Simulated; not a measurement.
# Dielectric response of NaF (110) films, part 5 of 5

Wanted: ε of rocksalt NaF (110) by finite fields on slabs, and the band edges against the vacuum where run.

Plane-wave DFT, PBEsol, built-in PAW.

So far, gap on the k-mesh (eV): step 2 (relaxation, 10 atoms, units 5) 4.96; step 19 (atoms held, 24 atoms, units 12, field -0.1 V/Å) 4.01; step 21 (field on, atoms free, 24 atoms, units 12, field 0.05 V/Å) 4.86; step 22 (relaxing in the field, 24 atoms, units 12, field -0.05 V/Å) 4.86; step 26 (the same run with other settings) 4.60.

**27. Varying the input**

An input spoilt on purpose, to show how the run answers: it repeats the earlier run at 0.1 V/Å, 5 units with efield.amplitude from 0.1 to 5.0, and scf.max_iter set to 80.

input.yaml

```yaml
crystal:
  lattice:
    - [3.2739044, 0.0, 0.0]
    - [0.0, 4.63, 0.0]
    - [0.0, 0.0, 24.5478087938]
  atoms:
    - { symbol: Na, position: [0.5, 0.5, 0.3709197955] }
    - { symbol: F, position: [0.5, 0.0, 0.3691159786] }
    - { symbol: Na, position: [0.0, 0.0, 0.4317712223] }
    - { symbol: F, position: [0.0, 0.5, 0.4325608622] }
    - { symbol: Na, position: [0.5, 0.5, 0.5] }
    - { symbol: F, position: [0.5, 0.0, 0.4999999999] }
    - { symbol: Na, position: [0.0, 0.0, 0.5682287779] }
    - { symbol: F, position: [0.0, 0.5, 0.5674391378] }
    - { symbol: Na, position: [0.5, 0.5, 0.6290802042] }
    - { symbol: F, position: [0.5, 0.0, 0.6308840216] }
kpoints:
  mp_grid: { grid: [8, 6, 1] }
hamiltonian:
  xc: pbesol
scf:
  occupations: { method: fixed }
  convergence: { dr2_threshold: 1.0e-10 }
  max_iter: 80
efield:
  axis: 3
  dipole_correction: true
  ramp_position: 0.9696
  ramp_width: 0.0607
  amplitude: 5.0
output:
  write_potential: true
  write_density: true
  volumetric_format: npy
```

Command:

```sh
dft run input.yaml --threads 4 --pin off --max-ram 12288MiB --backend cpu --events-out ev --progress --plain --runs-dir out
```

Numbers of over 12 decimals in the logs are rounded to 6 here.

Log:

```text
Engine: dft, aarch64-unknown-linux-gnu
Pseudopotentials: kind: paw
Pseudopotential: Na, paw, valence charge 9, recommended cutoff 420 eV (normal), Na.paw
Pseudopotential: F, paw, valence charge 7, recommended cutoff 420 eV (normal), F.paw
Functional definition: PBEsol
  exchange = pbesol_x
  correlation = pbesol_c
Crystal: 10 atoms, lattice volume = 372.100 Å³
Basis set: ecut = 420 eV, 7311 PW (Γ)
Bands: 50, of which v1, the nominal top of the filled ones, is band 40 counted from 1 (39 counted from 0)
Symmetry: 4 space group operations
k-points: 20 of 48
Non-local potential: Na, projectors of the file, l = 0: 3, l = 1: 2, l = 2: 1
Non-local potential: F, projectors of the file, l = 0: 2, l = 1: 2, l = 2: 1
PAW form: soft (Blöchl's): semilocal exchange-correlation on the pseudo side does not see the compensation charge
PAW frozen core: Na, regenerated for the run's functional, and the local potential with it (the file was generated under x = pbe(κ = 0.804, μ = 0.219515), c = pbe(β = 0.066725))
PAW frozen core: F, regenerated for the run's functional, and the local potential with it (the file was generated under x = pbe(κ = 0.804, μ = 0.219515), c = pbe(β = 0.066725))
PAW one-centre angular grid: Na, 110 points (default); XC on 64 Gauss nodes
PAW one-centre angular grid: F, 110 points (default); XC on 64 Gauss nodes
Initial density: superposition of atomic densities (neutral atoms: chi_scale 0, normalization atom, screened)
Initial wavefunctions: pseudopotential atomic-orbital guess
Functional: x = pbesol(κ = 0.804, μ = 0.123457), c = pbesol(β = 0.046)
SCF iter   1: F=—  HF=-11410.151644 eV  |F-HF|=—  |Δ(HF+E_count)|=         —  Δρ=6.48e-2  dr2=2.42e1  ethr=3.10e-3  p=4.227 e·Å  D=2.06e0 V/Å  ΔV_dip=-50.46 eV  dr2_dipole=4.19e0  V_vac-E_F(+/−)=47.38/9.19 eV  ⟨swp⟩=7.6  Hψ=4712  notcnv=0  defer=161
efield: sawtooth ramp at fractional position 0.9696 (set: `efield.ramp_position`, or a place that a band, a saddle search or an elastic batch's reference lends), width 0.0607; the density the first Hamiltonian is built on has a dipole p = 4.227 e·Å; the dipole correction subtracts the counter field D = 2.06e0 V/Å, which shifts the + side's vacuum level by -50.46 eV against the − side's; the planar-averaged density in the ramp window peaks in size at 2.4e-2 e/Å³
preconditioner: auto → Resta (q_TF=auto, 2.112 Å⁻¹)  ε∞=1.5  [insulator: Δε(μ)=6.950 eV  Ē_g=23.317 eV  n_scr=56 (ndim 8)  ℏωp=16.1 eV  f_vac=0.553  ε∞_Penn≈1.5  vacuum switching on, ρ_ref=3.9e-2 e/Å³]
SCF iter   2: F=—  HF=-11447.333680 eV  |F-HF|=—  |Δ(HF+E_count)|=    3.72e1  Δρ=2.27e-1  dr2=1.27e3  ethr=3.10e-3  p=2.534 e·Å  D=1.23e0 V/Å  ΔV_dip=-30.25 eV  dr2_dipole=6.74e2  V_vac-E_F(+/−)=47.52/-9.97 eV  ⟨swp⟩=12.8  Hψ=5591  notcnv=0  defer=152  κ⁻¹=1.0e0(r=1)
[...]
SCF iter   8: F=—  HF=-11401.405484 eV  |F-HF|=—  |Δ(HF+E_count)|=   2.76e-1  Δρ=1.07e-2  dr2=3.55e0  ethr=3.10e-3  p=3.594 e·Å  D=1.75e0 V/Å  ΔV_dip=-42.90 eV  dr2_dipole=1.91e0  V_vac-E_F(+/−)=43.42/-1.59 eV  ⟨swp⟩=1.5  Hψ=1207  notcnv=0  defer=153  κ⁻¹=7.3e-8(r=7)
SCF iter   9: F=—  HF=-11401.406771 eV  |F-HF|=—  |Δ(HF+E_count)|=   1.29e-3  Δρ=1.06e-2  dr2=3.51e0  ethr=3.10e-3  p=3.594 e·Å  D=1.75e0 V/Å  ΔV_dip=-42.90 eV  dr2_dipole=1.89e0  V_vac-E_F(+/−)=43.42/-1.58 eV  ⟨swp⟩=1.5  Hψ=1104  notcnv=0  defer=143  κ⁻¹=1.5e-8(r=8)
[...]
SCF iter  74: F=—  HF=-11401.305409 eV  |F-HF|=—  |Δ(HF+E_count)|=   2.89e-5  Δρ=4.42e-4  dr2=3.78e-3  ethr=3.78e-7  p=3.549 e·Å  D=1.73e0 V/Å  ΔV_dip=-42.37 eV  dr2_dipole=1.98e-3  V_vac-E_F(+/−)=43.60/-1.93 eV  ⟨swp⟩=1.1  Hψ=916  notcnv=0  defer=105  κ⁻¹=5.6e-11(r=8)
SCF iter  75: F=—  HF=-11401.305379 eV  |F-HF|=—  |Δ(HF+E_count)|=   2.97e-5  Δρ=3.92e-4  dr2=2.99e-3  ethr=3.78e-7  p=3.549 e·Å  D=1.73e0 V/Å  ΔV_dip=-42.37 eV  dr2_dipole=1.57e-3  V_vac-E_F(+/−)=43.60/-1.93 eV  ⟨swp⟩=1.0  Hψ=915  notcnv=0  defer=105  κ⁻¹=8.0e-9(r=8)
SCF iter  76: F=—  HF=-11401.305370 eV  |F-HF|=—  |Δ(HF+E_count)|=   9.58e-6  Δρ=3.72e-4  dr2=2.74e-3  ethr=3.78e-7  p=3.549 e·Å  D=1.73e0 V/Å  ΔV_dip=-42.37 eV  dr2_dipole=1.43e-3  V_vac-E_F(+/−)=43.60/-1.93 eV  ⟨swp⟩=1.0  Hψ=915  notcnv=0  defer=105  κ⁻¹=8.1e-9(r=8)
SCF iter  77: F=—  HF=-11401.305351 eV  |F-HF|=—  |Δ(HF+E_count)|=   1.88e-5  Δρ=3.17e-4  dr2=1.95e-3  ethr=3.78e-7  p=3.550 e·Å  D=1.73e0 V/Å  ΔV_dip=-42.37 eV  dr2_dipole=1.02e-3  V_vac-E_F(+/−)=43.60/-1.93 eV  ⟨swp⟩=1.1  Hψ=916  notcnv=0  defer=106  κ⁻¹=1.1e-8(r=8)
SCF iter  78: F=—  HF=-11401.305399 eV  |F-HF|=—  |Δ(HF+E_count)|=   4.81e-5  Δρ=2.77e-4  dr2=1.36e-3  ethr=3.78e-7  p=3.551 e·Å  D=1.73e0 V/Å  ΔV_dip=-42.39 eV  dr2_dipole=7.00e-4  V_vac-E_F(+/−)=43.61/-1.91 eV  ⟨swp⟩=29.9  Hψ=8451  notcnv=0  κ⁻¹=2.7e-9(r=8)
SCF iter  79: F=—  HF=-11401.305393 eV  |F-HF|=—  |Δ(HF+E_count)|=   6.19e-6  Δρ=2.15e-4  dr2=7.72e-4  ethr=3.78e-7  p=3.551 e·Å  D=1.73e0 V/Å  ΔV_dip=-42.39 eV  dr2_dipole=3.93e-4  V_vac-E_F(+/−)=43.61/-1.91 eV  ⟨swp⟩=1.1  Hψ=2062  notcnv=0  κ⁻¹=2.6e-9(r=8)
SCF iter  80: F=—  HF=-11401.305383 eV  |F-HF|=—  |Δ(HF+E_count)|=   9.44e-6  Δρ=3.47e-5  dr2=5.47e-6  ethr=3.78e-7  p=3.550 e·Å  D=1.73e0 V/Å  ΔV_dip=-42.38 eV  dr2_dipole=1.51e-6  V_vac-E_F(+/−)=43.61/-1.92 eV  ⟨swp⟩=3.0  Hψ=2733  notcnv=0  κ⁻¹=5.9e-9(r=8)
WARN: efield: at this solve's end the planar-averaged density reaches 9.77e-3 e/Å³ inside the ramp window [0.9289, 0.2342] (bound 1e-5 e/Å³); the window's nearer edge stands 3.31 Å from this solve's nearest atom along the axis. Its free energy, forces, stress, dipole, levels and responses can be off, and this figure does not tell by how much. The cell may have no vacuum along `efield.axis`. A short vacuum, a low `basis.ecutwfc` or `basis.ecutrho_ratio` and negative occupations (`scf.occupations.method`) can put density there. See the manual's quickstart, § The vacuum guard
Error: did not converge after 80 iterations: dr2 = 5.47e-6 (threshold 1.00e-10), under the density mixer `broyden`, which `scf.mixing.algorithm: auto` chose by the deck's other keys (type `scf.mixing.algorithm: broyden` to keep it); at k-index 5, counted from 0 in this SCF's own list of k-points, the highest band that the last eigensolve's fill by count filled, -6.108764 eV, and the lowest that it left empty, -6.0967 [...]
```

It took 41 s on 4 threads of Arm Neoverse V1, shared host; peak memory 0.74 GiB.

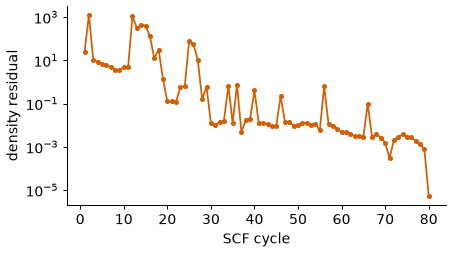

Residual by cycle in this run.

The run stopped without converging, so none of its numbers is a property of the system.

After 80 cycles the residual stands at 5.5e-6, still falling. The cap of 80 cycles in the input ended the loop.

The program's message: “Error: did not converge after 80 iterations: dr2 = 5.47e-6 (threshold 1.00e-10), under the density mixer `broyden`, which `scf.mixing.algorithm: auto` chose by the deck's other keys (type `scf.mixing. …”

The fault put into the input: a field far too strong.

**28. Summary of results**

| Property | Result |
| --- | --- |
| electronic ε from the thickness series | 1.89 |
| static ε from the thickness series | 5.04 |
| local electronic ε, middle of 12 units | 1.89 |

What this shows: The films give an electronic ε of 1.89 and a static ε of 5.04. The slope of the series and the field inside the thickest film give 1.89 and 1.89, in agreement. Ions raise ε from 1.89 to 5.04. The static value rests on two thicknesses alone. The in-plane lattice constants are held at typed bulk values. Semilocal functionals tend to overestimate the electronic ε a little.

[Logs are printed without paths, hosts, clocks, repeated set-up lines and the standing remarks that a program may print on its own settings, such as how far it seeks lower states.]

[Hosts, paths, dates, database ids (printed as entryN), source tags and the programs' standing remarks are cut or masked in the printed files.]

[Maps of the electrostatic potential energy from the program leave out the sawtooth potential of an applied field or a dipole correction, so their vacuum need not be flat; planar profiles and work functions include it.]
